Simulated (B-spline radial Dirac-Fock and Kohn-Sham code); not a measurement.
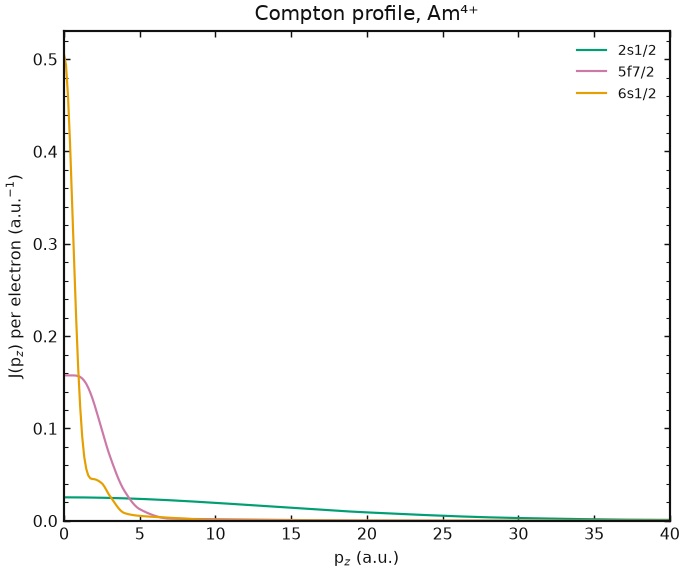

Fig. 1. Compton profiles of the subshells 2s1/2, 5f7/2 and 6s1/2, per electron. System: Am⁴⁺, configuration [Rn] 5f5. Level of theory: the impulse approximation on Dirac–Fock orbitals (average of configuration); calculated with a radial B-spline solver. Open shells are averaged over j.

Describe what the figure shows.

2s1/2: J(0) = 0.0254, half width 16 a.u., ⟨p⟩ = 42.1 a.u.; 5f7/2: J(0) = 0.158, half width 2.9 a.u., ⟨p⟩ = 4.26 a.u.; 6s1/2: J(0) = 0.505, half width 0.73 a.u., ⟨p⟩ = 2.46 a.u. Of these the tallest at pz = 0 is 6s1/2.
